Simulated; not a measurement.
**AlHCl2F2: molecular dynamics (part 1 of 3)**

System: AlHCl2F2.
Method: RKS BHLYP/def2-SVP.

It belongs to a series of runs on one base structure; here: dynamics from the highest image of the converged band. Figures and captions count atoms from 1; the log counts them from 0 in places.

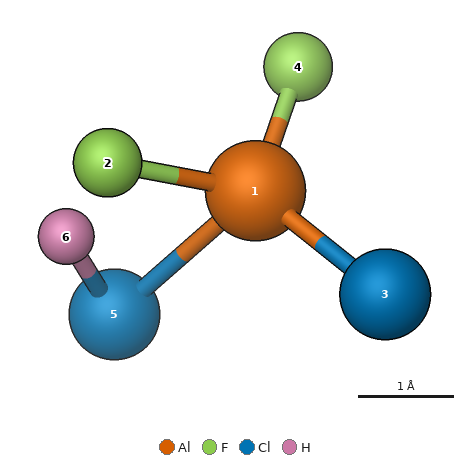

*The structure as given in the input (ball-and-stick view, seen at a tilt; atoms are numbered from 1 in the order of the input). Sticks mark near contacts.*

## The input
```yaml
crystal:
  periodic: [false, false, false]
  atoms:
    - { symbol: Al, position_ang: [0.12833, -0.271934, -0.011979] }
    - { symbol: F, position_ang: [0.140418, 0.042394, 1.73604] }
    - { symbol: Cl, position_ang: [1.815907, 0.362858, -1.02764] }
    - { symbol: F, position_ang: [-1.380293, -0.071785, -0.626867] }
    - { symbol: Cl, position_ang: [0.327292, -2.383348, 0.913706] }
    - { symbol: H, position_ang: [0.234846, -1.192786, 1.816941] }
basis:
  gaussian: { orbitals: def2-SVP }
hamiltonian:
  xc: { name: BHLYP }
md:
  timestep: 0.5
  n_steps: 200
  ensemble: nve
  temperature: 100.0
  initial_velocities: maxwell_boltzmann
  seed: 7568
```

Machine: 2 threads of Intel Xeon @ 2.50GHz (Skylake/Cascade Lake), 12 GiB of memory available, shared host.

Launched with:
```bash
dft run input.yaml --threads 2 --pin off --max-ram 3072MiB --backend cpu --events-out ev --progress --plain --runs-dir out
```

## Log
```
Engine: dft, x86_64-unknown-linux-gnu
Functional definition: BHLYP
  parameter a = 0.5
  exchange = (1 - a)*b88_x + a*exact_x
  correlation = lyp_c
841 factors; integrals over basis functions are off by at most 4.0e-4 eV
mean field evaluation 1: about -37079.4257 eV, gradient 4.1e1 eV
mean field evaluation 2: about -37078.8233 eV, gradient 4.8e1 eV
mean field evaluation 4: about -37082.2622 eV, gradient 8.2e-1 eV
mean field evaluation 8: about -37082.2921 eV, gradient 4.2e-2 eV
mean field -37082.29212181 eV, -1362.7491001963 hartree, gradient 4.8e-5 eV, S^2 0.000000; 0 other end points of the search recorded, 0 dependent functions left out
the calculation of the forces begins
reference -37082.29227787 eV, -1362.7491059312 hartree; 33, 33 occupied and 54, 54 virtual orbitals, 841 factors
md step     0: t =     0.00 fs  T =   100.0 K  F+E_penalty+E_count = -37082.29212181 eV  E_kin = 0.051704 eV  conserved = -37082.24041781 eV  (25 SCF iters)
these checks for a lower state are left out or cut short: starts, cluster_reference, orbital_swaps, neighbouring_geometries, increment
841 factors; integrals over basis functions are off by at most 4.0e-4 eV
mean field evaluation 16: about -37082.2630 eV, gradient 3.6e-1 eV
mean field -37082.29176508 eV, -1362.7490870865 hartree, gradient 1.5e-5 eV, S^2 0.000000; 0 other end points of the search recorded, 0 dependent functions left out
the calculation of the forces begins
reference -37082.29192117 eV, -1362.7490928229 hartree; 33, 33 occupied and 54, 54 virtual orbitals, 841 factors
md step     1: t =     0.50 fs  T =    99.3 K  F+E_penalty+E_count = -37082.29176508 eV  E_kin = 0.051348 eV  conserved = -37082.24041701 eV  (24 SCF iters)
[... from here on the SCF iterations and repeated set-up lines of each step are left out, up to the last step ...]
md step     2: t =     1.00 fs  T =    97.7 K  F+E_penalty+E_count = -37082.29095018 eV  E_kin = 0.050535 eV  conserved = -37082.24041484 eV  (24 SCF iters)
md step     3: t =     1.50 fs  T =    95.4 K  F+E_penalty+E_count = -37082.28971255 eV  E_kin = 0.049301 eV  conserved = -37082.24041141 eV  (24 SCF iters)
md step     4: t =     2.00 fs  T =    92.3 K  F+E_penalty+E_count = -37082.28810722 eV  E_kin = 0.047700 eV  conserved = -37082.24040688 eV  (24 SCF iters)
md step     5: t =     2.50 fs  T =    88.6 K  F+E_penalty+E_count = -37082.28620530 eV  E_kin = 0.045804 eV  conserved = -37082.24040177 eV  (24 SCF iters)
md step     6: t =     3.00 fs  T =    84.5 K  F+E_penalty+E_count = -37082.28408860 eV  E_kin = 0.043692 eV  conserved = -37082.24039637 eV  (24 SCF iters)
md step     7: t =     3.50 fs  T =    80.2 K  F+E_penalty+E_count = -37082.28184422 eV  E_kin = 0.041453 eV  conserved = -37082.24039089 eV  (25 SCF iters)
md step     8: t =     4.00 fs  T =    75.8 K  F+E_penalty+E_count = -37082.27955930 eV  E_kin = 0.039173 eV  conserved = -37082.24038580 eV  (25 SCF iters)
md step     9: t =     4.50 fs  T =    71.4 K  F+E_penalty+E_count = -37082.27731500 eV  E_kin = 0.036934 eV  conserved = -37082.24038138 eV  (23 SCF iters)
md step    10: t =     5.00 fs  T =    67.3 K  F+E_penalty+E_count = -37082.27518195 eV  E_kin = 0.034804 eV  conserved = -37082.24037786 eV  (24 SCF iters)
md step    11: t =     5.50 fs  T =    63.5 K  F+E_penalty+E_count = -37082.27321659 eV  E_kin = 0.032841 eV  conserved = -37082.24037557 eV  (24 SCF iters)
md step    12: t =     6.00 fs  T =    60.1 K  F+E_penalty+E_count = -37082.27145792 eV  E_kin = 0.031084 eV  conserved = -37082.24037423 eV  (24 SCF iters)
md step    13: t =     6.50 fs  T =    57.2 K  F+E_penalty+E_count = -37082.26992747 eV  E_kin = 0.029553 eV  conserved = -37082.24037404 eV  (24 SCF iters)
md step    14: t =     7.00 fs  T =    54.6 K  F+E_penalty+E_count = -37082.26862887 eV  E_kin = 0.028254 eV  conserved = -37082.24037481 eV  (24 SCF iters)
md step    15: t =     7.50 fs  T =    52.6 K  F+E_penalty+E_count = -37082.26754996 eV  E_kin = 0.027174 eV  conserved = -37082.24037639 eV  (24 SCF iters)
md step    16: t =     8.00 fs  T =    50.8 K  F+E_penalty+E_count = -37082.26666567 eV  E_kin = 0.026287 eV  conserved = -37082.24037854 eV  (24 SCF iters)
md step    17: t =     8.50 fs  T =    49.4 K  F+E_penalty+E_count = -37082.26594196 eV  E_kin = 0.025561 eV  conserved = -37082.24038096 eV  (24 SCF iters)
md step    18: t =     9.00 fs  T =    48.3 K  F+E_penalty+E_count = -37082.26534037 eV  E_kin = 0.024957 eV  conserved = -37082.24038337 eV  (25 SCF iters)
md step    19: t =     9.50 fs  T =    47.3 K  F+E_penalty+E_count = -37082.26482271 eV  E_kin = 0.024437 eV  conserved = -37082.24038548 eV  (25 SCF iters)
md step    20: t =    10.00 fs  T =    46.4 K  F+E_penalty+E_count = -37082.26435557 eV  E_kin = 0.023969 eV  conserved = -37082.24038705 eV  (27 SCF iters)
md step    21: t =    10.50 fs  T =    45.5 K  F+E_penalty+E_count = -37082.26391435 eV  E_kin = 0.023526 eV  conserved = -37082.24038799 eV  (25 SCF iters)
md step    22: t =    11.00 fs  T =    44.7 K  F+E_penalty+E_count = -37082.26348576 eV  E_kin = 0.023098 eV  conserved = -37082.24038799 eV  (25 SCF iters)
md step    23: t =    11.50 fs  T =    43.9 K  F+E_penalty+E_count = -37082.26307043 eV  E_kin = 0.022683 eV  conserved = -37082.24038733 eV  (25 SCF iters)
md step    24: t =    12.00 fs  T =    43.1 K  F+E_penalty+E_count = -37082.26268217 eV  E_kin = 0.022297 eV  conserved = -37082.24038566 eV  (25 SCF iters)
md step    25: t =    12.50 fs  T =    42.5 K  F+E_penalty+E_count = -37082.26234826 eV  E_kin = 0.021965 eV  conserved = -37082.24038333 eV  (25 SCF iters)
md step    26: t =    13.00 fs  T =    42.0 K  F+E_penalty+E_count = -37082.26210658 eV  E_kin = 0.021726 eV  conserved = -37082.24038054 eV  (25 SCF iters)
md step    27: t =    13.50 fs  T =    41.8 K  F+E_penalty+E_count = -37082.26200262 eV  E_kin = 0.021625 eV  conserved = -37082.24037751 eV  (25 SCF iters)
md step    28: t =    14.00 fs  T =    42.0 K  F+E_penalty+E_count = -37082.26208558 eV  E_kin = 0.021711 eV  conserved = -37082.24037453 eV  (25 SCF iters)
md step    29: t =    14.50 fs  T =    42.6 K  F+E_penalty+E_count = -37082.26240428 eV  E_kin = 0.022032 eV  conserved = -37082.24037183 eV  (25 SCF iters)
md step    30: t =    15.00 fs  T =    43.8 K  F+E_penalty+E_count = -37082.26300310 eV  E_kin = 0.022633 eV  conserved = -37082.24036963 eV  (25 SCF iters)
md step    31: t =    15.50 fs  T =    45.5 K  F+E_penalty+E_count = -37082.26391858 eV  E_kin = 0.023550 eV  conserved = -37082.24036819 eV  (26 SCF iters)
md step    32: t =    16.00 fs  T =    48.0 K  F+E_penalty+E_count = -37082.26517641 eV  E_kin = 0.024809 eV  conserved = -37082.24036742 eV  (26 SCF iters)
md step    33: t =    16.50 fs  T =    51.1 K  F+E_penalty+E_count = -37082.26679040 eV  E_kin = 0.026423 eV  conserved = -37082.24036741 eV  (26 SCF iters)
md step    34: t =    17.00 fs  T =    54.9 K  F+E_penalty+E_count = -37082.26876187 eV  E_kin = 0.028394 eV  conserved = -37082.24036814 eV  (25 SCF iters)
md step    35: t =    17.50 fs  T =    59.4 K  F+E_penalty+E_count = -37082.27108057 eV  E_kin = 0.030711 eV  conserved = -37082.24036945 eV  (25 SCF iters)
md step    36: t =    18.00 fs  T =    64.5 K  F+E_penalty+E_count = -37082.27372669 eV  E_kin = 0.033356 eV  conserved = -37082.24037117 eV  (24 SCF iters)
md step    37: t =    18.50 fs  T =    70.2 K  F+E_penalty+E_count = -37082.27667396 eV  E_kin = 0.036301 eV  conserved = -37082.24037335 eV  (24 SCF iters)
md step    38: t =    19.00 fs  T =    76.4 K  F+E_penalty+E_count = -37082.27989176 eV  E_kin = 0.039516 eV  conserved = -37082.24037527 eV  (25 SCF iters)
md step    39: t =    19.50 fs  T =    83.1 K  F+E_penalty+E_count = -37082.28335011 eV  E_kin = 0.042973 eV  conserved = -37082.24037712 eV  (25 SCF iters)
md step    40: t =    20.00 fs  T =    90.2 K  F+E_penalty+E_count = -37082.28702102 eV  E_kin = 0.046642 eV  conserved = -37082.24037857 eV  (25 SCF iters)
md step    41: t =    20.50 fs  T =    97.7 K  F+E_penalty+E_count = -37082.29088141 eV  E_kin = 0.050502 eV  conserved = -37082.24037965 eV  (25 SCF iters)
md step    42: t =    21.00 fs  T =   105.5 K  F+E_penalty+E_count = -37082.29491358 eV  E_kin = 0.054533 eV  conserved = -37082.24038048 eV  (27 SCF iters)
md step    43: t =    21.50 fs  T =   113.6 K  F+E_penalty+E_count = -37082.29910459 eV  E_kin = 0.058723 eV  conserved = -37082.24038118 eV  (25 SCF iters)
md step    44: t =    22.00 fs  T =   122.0 K  F+E_penalty+E_count = -37082.30344446 eV  E_kin = 0.063063 eV  conserved = -37082.24038195 eV  (25 SCF iters)
md step    45: t =    22.50 fs  T =   130.6 K  F+E_penalty+E_count = -37082.30792318 eV  E_kin = 0.067540 eV  conserved = -37082.24038302 eV  (25 SCF iters)
md step    46: t =    23.00 fs  T =   139.5 K  F+E_penalty+E_count = -37082.31252726 eV  E_kin = 0.072143 eV  conserved = -37082.24038463 eV  (25 SCF iters)
md step    47: t =    23.50 fs  T =   148.6 K  F+E_penalty+E_count = -37082.31723641 eV  E_kin = 0.076850 eV  conserved = -37082.24038690 eV  (25 SCF iters)
md step    48: t =    24.00 fs  T =   157.9 K  F+E_penalty+E_count = -37082.32202171 eV  E_kin = 0.081632 eV  conserved = -37082.24038979 eV  (25 SCF iters)
md step    49: t =    24.50 fs  T =   167.2 K  F+E_penalty+E_count = -37082.32684596 eV  E_kin = 0.086453 eV  conserved = -37082.24039312 eV  (25 SCF iters)
md step    50: t =    25.00 fs  T =   176.5 K  F+E_penalty+E_count = -37082.33166691 eV  E_kin = 0.091270 eV  conserved = -37082.24039642 eV  (25 SCF iters)
md step    51: t =    25.50 fs  T =   185.8 K  F+E_penalty+E_count = -37082.33644364 eV  E_kin = 0.096045 eV  conserved = -37082.24039895 eV  (25 SCF iters)
md step    52: t =    26.00 fs  T =   194.9 K  F+E_penalty+E_count = -37082.34114587 eV  E_kin = 0.100746 eV  conserved = -37082.24040035 eV  (25 SCF iters)
md step    53: t =    26.50 fs  T =   203.8 K  F+E_penalty+E_count = -37082.34576232 eV  E_kin = 0.105362 eV  conserved = -37082.24039997 eV  (25 SCF iters)
md step    54: t =    27.00 fs  T =   212.6 K  F+E_penalty+E_count = -37082.35030820 eV  E_kin = 0.109910 eV  conserved = -37082.24039785 eV  (25 SCF iters)
md step    55: t =    27.50 fs  T =   221.3 K  F+E_penalty+E_count = -37082.35482545 eV  E_kin = 0.114431 eV  conserved = -37082.24039410 eV  (25 SCF iters)
md step    56: t =    28.00 fs  T =   230.1 K  F+E_penalty+E_count = -37082.35937660 eV  E_kin = 0.118987 eV  conserved = -37082.24039000 eV  (25 SCF iters)
md step    57: t =    28.50 fs  T =   239.1 K  F+E_penalty+E_count = -37082.36402857 eV  E_kin = 0.123642 eV  conserved = -37082.24038697 eV  (25 SCF iters)
md step    58: t =    29.00 fs  T =   248.4 K  F+E_penalty+E_count = -37082.36883147 eV  E_kin = 0.128445 eV  conserved = -37082.24038601 eV  (25 SCF iters)
md step    59: t =    29.50 fs  T =   258.0 K  F+E_penalty+E_count = -37082.37379878 eV  E_kin = 0.133410 eV  conserved = -37082.24038831 eV  (25 SCF iters)
md step    60: t =    30.00 fs  T =   267.9 K  F+E_penalty+E_count = -37082.37889316 eV  E_kin = 0.138499 eV  conserved = -37082.24039400 eV  (25 SCF iters)
md step    61: t =    30.50 fs  T =   277.8 K  F+E_penalty+E_count = -37082.38402644 eV  E_kin = 0.143624 eV  conserved = -37082.24040258 eV  (25 SCF iters)
md step    62: t =    31.00 fs  T =   287.5 K  F+E_penalty+E_count = -37082.38907256 eV  E_kin = 0.148661 eV  conserved = -37082.24041169 eV  (25 SCF iters)
md step    63: t =    31.50 fs  T =   296.8 K  F+E_penalty+E_count = -37082.39389587 eV  E_kin = 0.153476 eV  conserved = -37082.24041961 eV  (25 SCF iters)
md step    64: t =    32.00 fs  T =   305.5 K  F+E_penalty+E_count = -37082.39838096 eV  E_kin = 0.157956 eV  conserved = -37082.24042483 eV  (26 SCF iters)
md step    65: t =    32.50 fs  T =   313.4 K  F+E_penalty+E_count = -37082.40245866 eV  E_kin = 0.162033 eV  conserved = -37082.24042612 eV  (25 SCF iters)
md step    66: t =    33.00 fs  T =   320.5 K  F+E_penalty+E_count = -37082.40612111 eV  E_kin = 0.165697 eV  conserved = -37082.24042374 eV  (25 SCF iters)
md step    67: t =    33.50 fs  T =   326.9 K  F+E_penalty+E_count = -37082.40941911 eV  E_kin = 0.169000 eV  conserved = -37082.24041869 eV  (25 SCF iters)
md step    68: t =    34.00 fs  T =   332.7 K  F+E_penalty+E_count = -37082.41244473 eV  E_kin = 0.172032 eV  conserved = -37082.24041283 eV  (25 SCF iters)
md step    69: t =    34.50 fs  T =   338.3 K  F+E_penalty+E_count = -37082.41530251 eV  E_kin = 0.174894 eV  conserved = -37082.24040814 eV  (25 SCF iters)
md step    70: t =    35.00 fs  T =   343.6 K  F+E_penalty+E_count = -37082.41807765 eV  E_kin = 0.177671 eV  conserved = -37082.24040630 eV  (25 SCF iters)
md step    71: t =    35.50 fs  T =   348.9 K  F+E_penalty+E_count = -37082.42080889 eV  E_kin = 0.180401 eV  conserved = -37082.24040826 eV  (25 SCF iters)
md step    72: t =    36.00 fs  T =   354.1 K  F+E_penalty+E_count = -37082.42347347 eV  E_kin = 0.183059 eV  conserved = -37082.24041400 eV  (25 SCF iters)
md step    73: t =    36.50 fs  T =   358.9 K  F+E_penalty+E_count = -37082.42598870 eV  E_kin = 0.185567 eV  conserved = -37082.24042215 eV  (25 SCF iters)
md step    74: t =    37.00 fs  T =   363.2 K  F+E_penalty+E_count = -37082.42823178 eV  E_kin = 0.187801 eV  conserved = -37082.24043061 eV  (25 SCF iters)
md step    75: t =    37.50 fs  T =   366.8 K  F+E_penalty+E_count = -37082.43007357 eV  E_kin = 0.189637 eV  conserved = -37082.24043683 eV  (25 SCF iters)
md step    76: t =    38.00 fs  T =   369.4 K  F+E_penalty+E_count = -37082.43141911 eV  E_kin = 0.190981 eV  conserved = -37082.24043844 eV  (24 SCF iters)
md step    77: t =    38.50 fs  T =   371.0 K  F+E_penalty+E_count = -37082.43224399 eV  E_kin = 0.191810 eV  conserved = -37082.24043421 eV  (24 SCF iters)
md step    78: t =    39.00 fs  T =   371.7 K  F+E_penalty+E_count = -37082.43261456 eV  E_kin = 0.192190 eV  conserved = -37082.24042445 eV  (24 SCF iters)
md step    79: t =    39.50 fs  T =   371.9 K  F+E_penalty+E_count = -37082.43268338 eV  E_kin = 0.192272 eV  conserved = -37082.24041105 eV  (24 SCF iters)
md step    80: t =    40.00 fs  T =   371.9 K  F+E_penalty+E_count = -37082.43265872 eV  E_kin = 0.192261 eV  conserved = -37082.24039728 eV  (24 SCF iters)
md step    81: t =    40.50 fs  T =   372.1 K  F+E_penalty+E_count = -37082.43275502 eV  E_kin = 0.192369 eV  conserved = -37082.24038650 eV  (24 SCF iters)
md step    82: t =    41.00 fs  T =   372.8 K  F+E_penalty+E_count = -37082.43315715 eV  E_kin = 0.192760 eV  conserved = -37082.24039741 eV  (24 SCF iters)
md step    83: t =    41.50 fs  T =   374.3 K  F+E_penalty+E_count = -37082.43391859 eV  E_kin = 0.193521 eV  conserved = -37082.24039800 eV  (24 SCF iters)
md step    84: t =    42.00 fs  T =   376.5 K  F+E_penalty+E_count = -37082.43505151 eV  E_kin = 0.194649 eV  conserved = -37082.24040294 eV  (24 SCF iters)
md step    85: t =    42.50 fs  T =   379.2 K  F+E_penalty+E_count = -37082.43648587 eV  E_kin = 0.196077 eV  conserved = -37082.24040923 eV  (24 SCF iters)
md step    86: t =    43.00 fs  T =   382.4 K  F+E_penalty+E_count = -37082.43813130 eV  E_kin = 0.197718 eV  conserved = -37082.24041355 eV  (25 SCF iters)
md step    87: t =    43.50 fs  T =   385.9 K  F+E_penalty+E_count = -37082.43992714 eV  E_kin = 0.199513 eV  conserved = -37082.24041373 eV  (24 SCF iters)
md step    88: t =    44.00 fs  T =   389.7 K  F+E_penalty+E_count = -37082.44187777 eV  E_kin = 0.201469 eV  conserved = -37082.24040904 eV  (24 SCF iters)
md step    89: t =    44.50 fs  T =   393.9 K  F+E_penalty+E_count = -37082.44406305 eV  E_kin = 0.203663 eV  conserved = -37082.24040043 eV  (24 SCF iters)
md step    90: t =    45.00 fs  T =   398.9 K  F+E_penalty+E_count = -37082.44662161 eV  E_kin = 0.206231 eV  conserved = -37082.24039050 eV  (24 SCF iters)
```
